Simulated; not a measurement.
## Hf2CO2/Hf2CO2 (MXene multilayer): a band-gap study from PBE to G0W0 at the band limit

Aim: a best estimate of the quasiparticle gap of Hf2CO2/Hf2CO2 (MXene multilayer), with each correction and its cost laid out.

Method: density functionals, hybrids, G0W0, plane waves, PAW.

### Step 1. Set-up

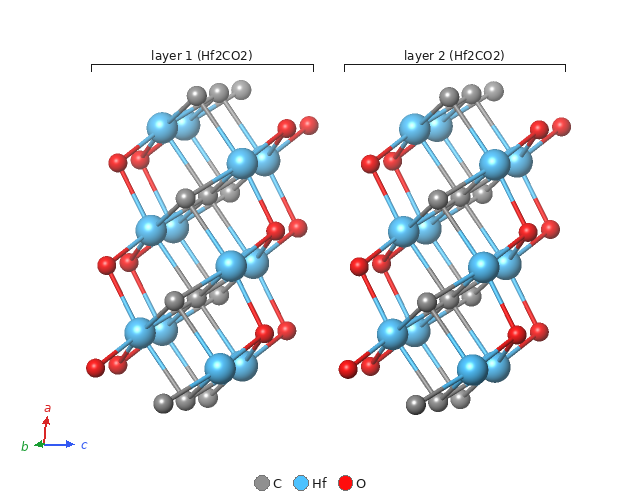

The starting structure, seen from the side, with the c axis across the page (carbon grey, hafnium blue, oxygen red). 3×2×1 cells are drawn. Some periodic images of atoms are drawn too.

The cell holds 10 atoms: 2 C, 4 Hf and 4 O. Its edges and angles: a = 3.270 Å, b = 3.270 Å, c = 50.600 Å, α = 90.0°, β = 90.0°, γ = 120.0°. Regions: layer 1 (Hf2CO2), 5 atoms (1 C, 2 Hf and 2 O); layer 2 (Hf2CO2), 5 atoms (1 C, 2 Hf and 2 O). Vacuum lies along c.

As a file:

```cif
data_structure
_symmetry_space_group_name_H-M 'P 1'
_symmetry_Int_Tables_number 1
_cell_length_a 3.2700
_cell_length_b 3.2700
_cell_length_c 50.6000
_cell_angle_alpha 90.000
_cell_angle_beta 90.000
_cell_angle_gamma 120.000
_cell_volume 468.57
loop_
_atom_site_label
_atom_site_type_symbol
_atom_site_fract_x
_atom_site_fract_y
_atom_site_fract_z
_atom_site_occupancy
C1 C 0.00000 0.00000 0.42885 1
Hf2 Hf 0.33333 0.66667 0.45455 1
Hf3 Hf 0.66667 0.33333 0.40316 1
O4 O 0.66667 0.33333 0.47332 1
O5 O 0.33333 0.66667 0.38439 1
C6 C 0.00000 0.00000 0.57115 1
Hf7 Hf 0.33333 0.66667 0.59684 1
Hf8 Hf 0.66667 0.33333 0.54545 1
O9 O 0.66667 0.33333 0.61561 1
O10 O 0.33333 0.66667 0.52668 1
```

The start is a generated structure, not a measured one. At the settings of the band run the largest force is still 0.10 eV/Å. Spin-orbit coupling is left out unless a step names it. The Coulomb interaction is cut off across the vacuum.

### Step 2. Relaxing the structure

Gaps follow bond lengths, so the structure is brought to rest first.

This step: DFT, PBE-D3(BJ), plane waves, PAW; PAW set soft_1.

Input file input.yaml:

```yaml
crystal:
  lattice:
    - [3.27, 0.0, 0.0]
    - [-1.635, 2.8319030704, 0.0]
    - [0.0, 0.0, 50.6]
  atoms:
    - { symbol: C, position: [0.0, 0.0, 0.4288537549] }
    - { symbol: Hf, position: [0.3333333333, 0.6666666667, 0.4545454545] }
    - { symbol: Hf, position: [0.6666666667, 0.3333333333, 0.4031620553] }
    - { symbol: O, position: [0.6666666667, 0.3333333333, 0.4733201581] }
    - { symbol: O, position: [0.3333333333, 0.6666666667, 0.3843873518] }
    - { symbol: C, position: [0.0, 0.0, 0.5711462451] }
    - { symbol: Hf, position: [0.3333333333, 0.6666666667, 0.5968379447] }
    - { symbol: Hf, position: [0.6666666667, 0.3333333333, 0.5454545455] }
    - { symbol: O, position: [0.6666666667, 0.3333333333, 0.6156126482] }
    - { symbol: O, position: [0.3333333333, 0.6666666667, 0.5266798419] }
  periodic: [true, true, false]
kpoints:
  mp_grid: { grid: [9, 9, 1] }
hamiltonian:
  xc: pbe
  dispersion: d3bj
  pseudopotentials: { kind: paw, paw: { folder: soft_1 } }
scf:
  occupations: { method: fermi_dirac, width: 0.02 }
relax:
  f_tol: 0.01
  max_steps: 100
  cell: {}
```

On the command line:

```console
$ dft run input.yaml --threads 8 --pin off --max-ram 17510MiB --backend cpu --events-out ev --progress --plain --runs-dir out
```

Numbers of over 12 decimals in the logs are rounded to 6 here.

What it wrote:

```text
Engine: dft, aarch64-unknown-linux-gnu
Pseudopotentials: kind: paw
Pseudopotential: C, paw, valence charge 4, recommended cutoff 420 eV (normal), soft_1/C.paw
Pseudopotential: Hf, paw, valence charge 26, recommended cutoff 420 eV (normal), soft_1/Hf.paw
Pseudopotential: O, paw, valence charge 6, recommended cutoff 420 eV (normal), soft_1/O.paw
Functional definition: PBE
  parameter kappa = 0.804
  parameter beta = 0.066725
  exchange = pbe_x(kappa = kappa, mu = beta*pi^2/3)
  correlation = pbe_c(beta = beta)
Crystal: 10 atoms, lattice volume = 468.572 Å³
Basis set: ecut = 420 eV, 9337 PW (Γ), exchange–correlation on 48×48×720 points (8 copies of the dense FFT grid, shifted against one another)
Bands: 82, of which v1, the nominal top of the filled ones, is band 68 counted from 1 (67 counted from 0)
Symmetry: 12 space group operations
Space group: P-3m1 (ITA 164), of the structure as read, at distance tolerance 7.8e-5 Å
k-points: 12 of 81
Non-local potential: C, projectors of the file, l = 0: 2, l = 1: 2, l = 2: 1
Non-local potential: Hf, projectors of the file, l = 0: 3, l = 1: 2, l = 2: 2, l = 3: 3
Non-local potential: O, projectors of the file, l = 0: 2, l = 1: 2, l = 2: 1
PAW form: soft (Blöchl's): semilocal exchange-correlation on the pseudo side does not see the compensation charge
PAW one-centre angular grid: C, 110 points (default); XC on 64 Gauss nodes
PAW one-centre angular grid: Hf, 590 points (default); XC on 64 Gauss nodes
PAW one-centre angular grid: O, 110 points (default); XC on 64 Gauss nodes
Initial density: superposition of atomic densities (neutral atoms: chi_scale 0, normalization atom)
Initial wavefunctions: pseudopotential atomic-orbital guess
Functional: x = pbe(κ = 0.804, μ = 0.219515), c = pbe(β = 0.066725)
SCF iter   1: F=—  HF=-65687.751860 eV  |F-HF|=—  |Δ(HF+E_count)|=         —  Δρ=8.99e-2  dr2=4.70e1  ethr=3.10e-3  ⟨swp⟩=10.0  Hψ=5537  notcnv=0  defer=24
preconditioner: auto → Resta (q_TF=auto, 2.220 Å⁻¹)  ε∞=2.3  [insulator: Δε(μ)=3.310 eV  Ē_g=17.339 eV  σ=0.020 eV  W_gap=1.00  n_scr=40 (ndim 8)  ℏωp=19.4 eV  f_vac=0.712  D(μ)=0.00/eV (n_scr^D=0)  ε∞_Penn≈2.3  vacuum switching on, ρ_ref=2.2e-2 e/Å³]
SCF iter   2: F=—  HF=-65676.235100 eV  |F-HF|=—  |Δ(HF+E_count)|=    1.15e1  Δρ=4.24e-2  dr2=5.48e0  ethr=3.10e-3  ⟨swp⟩=5.1  Hψ=2944  notcnv=0  defer=102
SCF iter   3: F=—  HF=-65675.209727 eV  |F-HF|=—  |Δ(HF+E_count)|=    1.03e0  Δρ=1.42e-2  dr2=8.94e-1  ethr=3.10e-3  ⟨swp⟩=3.2  Hψ=1978  notcnv=0  defer=94
SCF iter   4: F=—  HF=-65675.093251 eV  |F-HF|=—  |Δ(HF+E_count)|=   1.16e-1  Δρ=8.70e-3  dr2=2.48e-1  ethr=6.57e-4  ⟨swp⟩=3.3  Hψ=2289  notcnv=0  defer=94
[...]
basis re-selected at this cell: Δ(F+E_penalty+E_count) = -1.859e-4 eV, ΔP = +0.002 N/m vs the last step (what re-selecting the basis moved, of the pressure what is left beyond the Pulay correction that the steps carried, after the strain that the cell walked since its last selection, with what the two solves' SCF thresholds leave and, on support functions, any second-order correction that the steps lacked; it is no m [...]
SCF converged after 7 iterations
Free energy (F): -65675.436559 eV
Harris-Foulkes:  -65675.436559 eV  (|F-HF|=5.17e-8)
Internal energy: -65675.436559 eV  (E = F + TS)
E sigma→0 (E₀):  -65675.436559 eV
Fermi energy:    -4.912092 eV
--- Per-component energies (eV) ---
  E_band       = -2928.196920
  E_kinetic    = 2470.881481
  E_local      = -1560578.025876  (includes V_loc(G=0)·N_el)
  E_nonlocal   = 506.896280
  E_hartree    = 778306.488993
  E_xc         = -1447.251224
  E_vxc        = -1501.806428  (∫ρ·V_xc dr)
  E_paw        = -31647.956214  (= ΣΔE_a)
  E_vpaw       = -439.124383  (= ΣTr[D̂ρ^β])
  E_aug_tail   = 0.003242  (compensation charges beyond the density's cutoff)
  E_ewald      = 746715.821822
  E_disp       = -2.295063  (pairwise vdW)
  E_smearing   = -0.000000  (= −TS)
  E_closure    = -0.000000  (closes the sum)
  Σ components = -65675.436559   (vs F -65675.436559, Δ=0.00e0)
--- Forces (eV/Å), atoms counted from 1 ---
  atom   1  C      0.00000000     0.00000000     0.00053468
  atom   2  Hf     0.00000000    -0.00000000    -0.00000742
  atom   3  Hf     0.00000000     0.00000000    -0.00008637
  atom   4  O      0.00000000    -0.00000000     0.00019275
  atom   5  O     -0.00000000     0.00000000     0.00034158
  atom   6  C     -0.00000000    -0.00000000    -0.00053468
  atom   7  Hf     0.00000000    -0.00000000     0.00008637
  atom   8  Hf     0.00000000     0.00000000     0.00000742
  atom   9  O      0.00000000    -0.00000000    -0.00034158
  atom  10  O      0.00000000     0.00000000    -0.00019275
  max |Σ_I F_I| component: 4.63e-17 eV/Å
--- 2D stress c σ (N/m, compression-positive) ---
       -0.000344      -0.000000       0.000000
        0.000000      -0.000344      -0.000000
        0.000000      -0.000000      -0.000000
  P = ½ c Tr σ = -0.0003 N/m
--- Relaxed structure (14 steps of the walk, 13 accepted, 2 SCFs on fresh bases) ---
  F+E_penalty+E_count = -65675.43655903 eV   max|allowed force component| = 5.347e-4 eV/Å   (the final SCF, on the basis selected at the relaxed cell)
  cell:  # Å, volume = 476.4679 Å³
    - [3.297435, 0.0, 0]
    - [-1.648718, 2.855663, 0]
    - [0, 0, 50.6]
  atoms:
    - { symbol: C, position: [0, 0, 0.438647] }
    - { symbol: Hf, position: [0.333333, 0.666667, 0.465773] }
    - { symbol: Hf, position: [0.666667, 0.333333, 0.411578] }
    - { symbol: O, position: [0.666667, 0.333333, 0.482988] }
    - { symbol: O, position: [0.333333, 0.666667, 0.393380] }
    - { symbol: C, position: [0, 0, 0.561353] }
    - { symbol: Hf, position: [0.333333, 0.666667, 0.588422] }
    - { symbol: Hf, position: [0.666667, 0.333333, 0.534227] }
    - { symbol: O, position: [0.666667, 0.333333, 0.606620] }
    - { symbol: O, position: [0.333333, 0.666667, 0.517012] }
```

It took 89 s on 8 threads of Arm Neoverse V1, shared host; peak memory 1.9 GiB; 10 min of CPU time.

Relaxation path:

| step | energy less that of the first step (eV) | largest force component (eV/Å) | volume (Å³) |
| --- | --- | --- | --- |
| 1 | 0.0000 | 2.0361 | 468.57 |
| 2 | 0.1081 | 2.0439 | 462.04 |
| 3 | -0.2830 | 0.1360 | 468.80 |
| 4 | -0.3059 | 0.1275 | 465.09 |
| 5 | -0.3204 | 0.0295 | 466.95 |
| 6 | -0.3419 | 0.1011 | 469.22 |
| 7 | -0.3462 | 0.0752 | 473.24 |
| 8 | -0.3442 | 0.0460 | 476.82 |
| 9 | -0.3467 | 0.0850 | 475.00 |
| 10 | -0.3470 | 0.0854 | 475.55 |
| 11 | -0.3474 | 0.0063 | 475.89 |
| 12 | -0.3471 | 0.0120 | 476.36 |
| 13 | -0.3472 | 0.0099 | 476.27 |
| 14* | -0.3525 | 0.0096 | 476.27 |
| 15 | -0.3524 | 0.0005 | 476.47 |
| 16* | -0.3525 | 0.0005 | 476.47 |

Relaxation steps marked * repeat the geometry before them on a plane-wave basis chosen anew for their cell, so energy and pressure can jump there. Relaxation step 2 was tried and not accepted.

The run keeps the 12 symmetry operations that it works with, so distortions that break them were not tested.

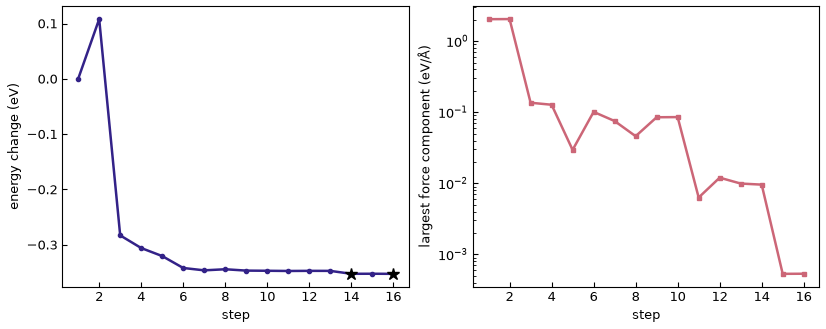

Energy and largest force along the relaxation. Stars mark steps on a basis chosen anew.

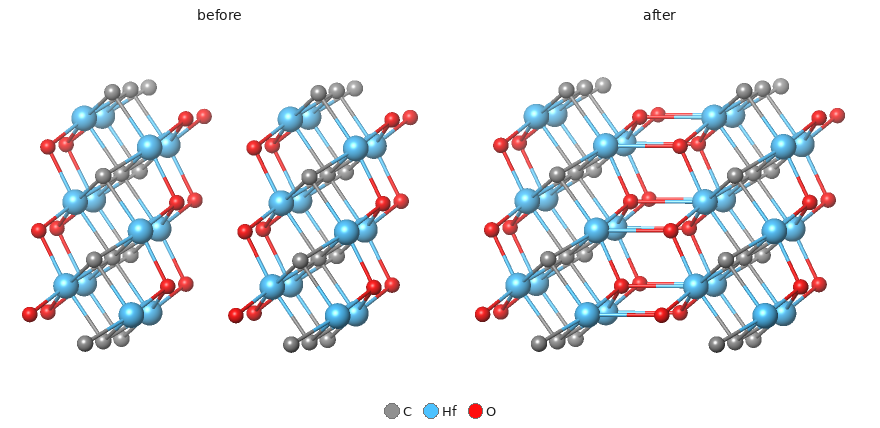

Before and after, at one scale.

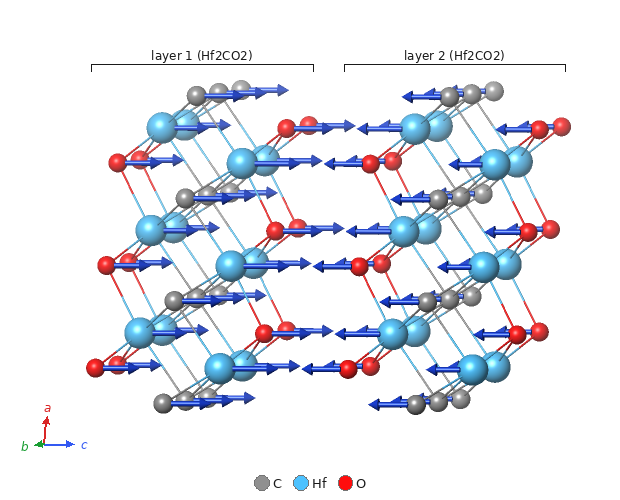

Displacements in the relaxation, exaggerated, measured against the changing cell; the longest in the cell stands for 0.57 Å. 3×2×1 cells are drawn. Some periodic images of atoms are drawn too.

| cell as run | before | after | change |
| --- | --- | --- | --- |
| a (Å) | 3.270 | 3.297 | +0.8 % |
| b (Å) | 3.270 | 3.297 | +0.8 % |

The atoms that moved most (Å, along periodic axes as changes of fractional coordinates times the final cell, across vacuum about the mean position):

| atom | dx | dy | dz | length |
| --- | --- | --- | --- | --- |
| Hf2 | 0.000 | 0.000 | 0.568 | 0.568 |
| Hf8 | 0.000 | 0.000 | -0.568 | 0.568 |
| C1 | 0.000 | 0.000 | 0.496 | 0.496 |
| C6 | 0.000 | 0.000 | -0.496 | 0.496 |
| O10 | 0.000 | 0.000 | -0.489 | 0.489 |
| O4 | 0.000 | 0.000 | 0.489 | 0.489 |
| O5 | 0.000 | 0.000 | 0.455 | 0.455 |
| O9 | 0.000 | 0.000 | -0.455 | 0.455 |

### Step 3. PBE bands

Levels along a band path, at the cheap level, show where the edges lie and whether the meshes to come will hold them.

This step: DFT, PBE, plane waves, PAW; PAW set soft_1.

The cell differs from the one that the last finished run ended in (c 50.600 → 44.800 Å).

Input file input.yaml:

```yaml
crystal:
  lattice:
    - [3.2974351073, 0.0, 0.0]
    - [-1.6487175537, 2.8556625703, 0.0]
    - [0.0, 0.0, 44.8]
  atoms:
    - { symbol: C, position: [0.0, 0.0, 0.430703931] }
    - { symbol: Hf, position: [0.3333333333, 0.6666666667, 0.4613417493] }
    - { symbol: Hf, position: [0.6666666667, 0.3333333333, 0.4001300742] }
    - { symbol: O, position: [0.6666666667, 0.3333333333, 0.4807857676] }
    - { symbol: O, position: [0.3333333333, 0.6666666667, 0.3795769076] }
    - { symbol: C, position: [0.0, 0.0, 0.569296069] }
    - { symbol: Hf, position: [0.3333333333, 0.6666666667, 0.5998699258] }
    - { symbol: Hf, position: [0.6666666667, 0.3333333333, 0.5386582507] }
    - { symbol: O, position: [0.6666666667, 0.3333333333, 0.6204230924] }
    - { symbol: O, position: [0.3333333333, 0.6666666667, 0.5192142324] }
  periodic: [true, true, false]
kpoints:
  mp_grid: { grid: [6, 6, 1] }
  band_path:
    path:
      - [0, 0, 0]
      - [0.5, 0, 0]
      - [0.3333333333333, 0.3333333333333, 0]
      - [0, 0, 0]
    npoints: 10
hamiltonian:
  xc: pbe
  pseudopotentials: { kind: paw, paw: { folder: soft_1 } }
scf:
  occupations: { method: fermi_dirac, width: 0.02 }
  n_extra_bands: 7
output:
  eigenvalues: true
  forces: true
  stress: true
  write_density: true
  write_potential: true
  elf: true
  volumetric_format: npy
```

What it wrote:

```text
[...]
Crystal: 10 atoms, lattice volume = 421.853 Å³
Basis set: ecut = 420 eV, 8393 PW (Γ), exchange–correlation on 48×48×600 points (8 copies of the dense FFT grid, shifted against one another)
Bands: 75, of which v1, the nominal top of the filled ones, is band 68 counted from 1 (67 counted from 0)
Symmetry: 12 space group operations
[...]
k-points: 7 of 36
[...]
SCF iter   1: F=—  HF=-65685.861561 eV  |F-HF|=—  |Δ(HF+E_count)|=         —  Δρ=9.50e-2  dr2=4.73e1  ethr=3.10e-3  ⟨swp⟩=10.0  Hψ=3133  notcnv=0
[...]
SCF iter  12: F=-65673.118732 eV  HF=-65673.118733 eV  |F-HF|=2.76e-8  |Δ(HF+E_count)|=   1.46e-7  Δρ=3.76e-6  dr2=6.16e-8  ethr=1.00e-12  ⟨swp⟩=11.6  Hψ=14668  notcnv=0
SCF 1 converged in 12 iterations: F = -65673.118732 eV  dr2 = 6.16e-8
[...]
NSCF: frozen V_eff on 31 k-points
WARN: The output density's exchange-correlation potential varies sharply where the density is thin. Do not read a vacuum level from v_tot or v_xc, or from such a field of the output density. On a cell that repeats whose density bears no net charge and no dipole along the vacuum's axis use v_es (v_loc + v_h of the components); under efield.dipole_correction with no amplitude use v_es + v_field, which holds any externa [...]
SCF converged after 12 iterations
Free energy (F): -65673.118732 eV
[...]
Internal energy: -65673.118732 eV  (E = F + TS)
E sigma→0 (E₀):  -65673.118732 eV
Fermi energy:    -4.915909 eV
[...]
--- Forces (eV/Å), atoms counted from 1 ---
  atom   1  C      0.00000000     0.00000000    -0.01881848
  atom   2  Hf    -0.00000000    -0.00000000    -0.05778983
  atom   3  Hf     0.00000000     0.00000000    -0.09852640
  atom   4  O      0.00000000    -0.00000000    -0.00890775
  atom   5  O     -0.00000000     0.00000000    -0.03331352
  atom   6  C     -0.00000000    -0.00000000     0.01881848
  atom   7  Hf    -0.00000000    -0.00000000     0.09852640
  atom   8  Hf     0.00000000     0.00000000     0.05778983
  atom   9  O      0.00000000    -0.00000000     0.03331352
  atom  10  O      0.00000000     0.00000000     0.00890775
  max |Σ_I F_I| component: 3.72e-17 eV/Å
--- 2D stress c σ (N/m, compression-positive) ---
        4.347103       0.000000       0.000000
        0.000000       4.347103       0.000000
        0.000000       0.000000       0.000000
  P = ½ c Tr σ = 4.3471 N/m
--- Band table (eV; the first three rows and the last of 7) ---
  k-point 0: bands = [... 64 lower, -5.3412, -5.3412, -5.2964, -5.2964, -3.1948, -3.1948, -3.0439, -3.0439, ... 3 higher]
  k-point 1: bands = [... 64 lower, -6.3362, -6.1838, -6.0928, -5.9619, -3.5730, -3.4132, -2.3259, -2.2979, ... 3 higher]
  k-point 2: bands = [... 64 lower, -6.8303, -6.5587, -6.5188, -6.4957, -4.2119, -3.7618, -1.7431, -1.5154, ... 3 higher]
  k-point 6: bands = [... 64 lower, -7.7345, -7.7119, -7.6806, -7.6806, -2.9154, -2.7870, -1.8441, -1.8441, ... 3 higher]
```

Elapsed: 9.4 s, on 8 threads; peak memory 1.8 GiB; 70 s of CPU time.

Numbers from this step:

```
filled bands                    : 68
gap                             : 0.7671 eV
valence top at                  : Γ
conduction bottom at            : M
least direct gap                : 1.986 eV
cell height                     : 44.8 Å
thickness between outer atoms   : 10.79 Å
ionisation potential (top face) : 5.296 eV
electron affinity (top face)    : 4.529 eV
```

The gap is indirect, with the least direct gap 1.22 eV higher.

The electronic bands at the labelled points (eV, zero at the top of the highest nominally filled band):

| point | band 65 | band 66 | band 67 | band 68 | band 69 | band 70 | band 71 | band 72 |
| --- | --- | --- | --- | --- | --- | --- | --- | --- |
| Γ | -0.04 | -0.04 | 0.00 | 0.00 | 2.10 | 2.10 | 2.25 | 2.25 |
| M | -1.59 | -1.34 | -1.23 | -1.22 | 0.77 | 1.38 | 3.49 | 3.95 |
| K | -2.44 | -2.42 | -2.38 | -2.38 | 2.38 | 2.51 | 3.45 | 3.45 |
| Γ | -0.04 | -0.04 | 0.00 | 0.00 | 2.10 | 2.10 | 2.25 | 2.25 |

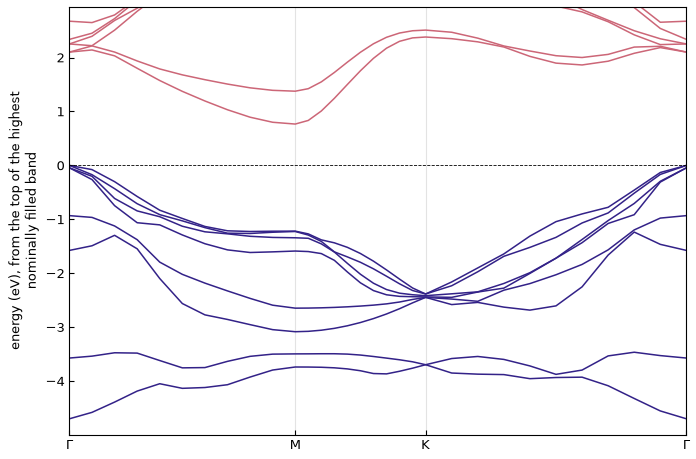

Electronic bands along the path; lines of filled and empty bands in two colours.

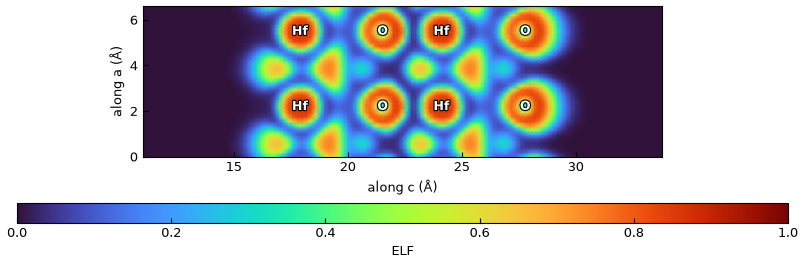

ELF in the ca plane at fractional y = 0.333, with atoms of Hf and O within 0.2 Å of it. It is the smooth field of the valence electrons, not physical close to the nuclei. The far vacuum is left out of the map.

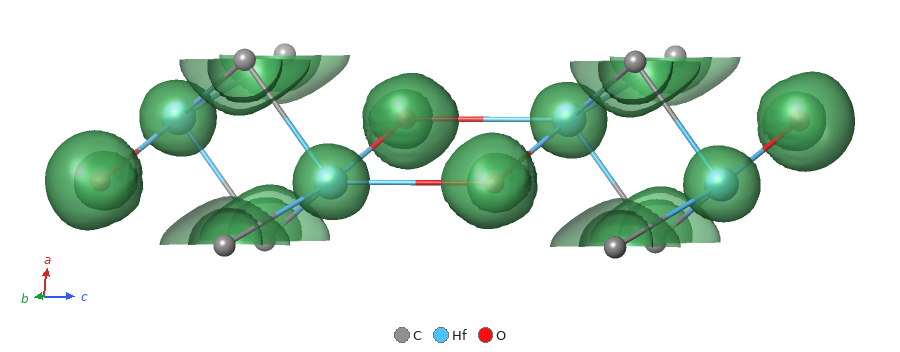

Surface of ELF = 0.78.

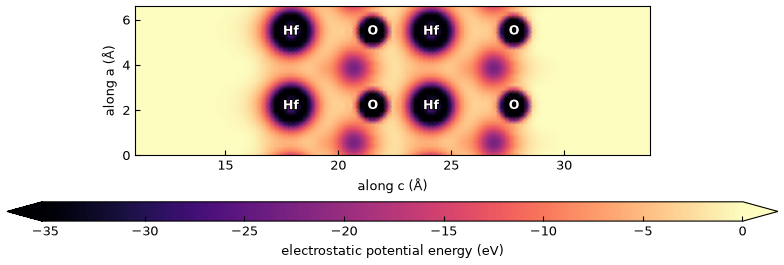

Electrostatic potential energy in the ca plane at fractional y = 0.333, with atoms of Hf and O within 0.2 Å of it. With pseudopotentials it is smooth inside the atoms' cores, unlike the true potential. The far vacuum is left out of the map.

[end of part 1 of 2]

[Paths, hosts, dates, memory and timing lines, banners, echoed tables and standing remarks are left out of the program output.]

[Logs are printed without paths, hosts, clocks, repeated set-up lines and the standing remarks that a program may print on its own settings, such as how far it seeks lower states.]

[Runs of the session that timed out or met a known fault of the program may be left out.]

[Cells called generated may have been cut or substituted from an entry of the Crystallography Open Database or the Materials Project.]

[Hosts, paths, dates, database ids (printed as entryN), source tags and the programs' standing remarks are cut or masked in the printed files.]
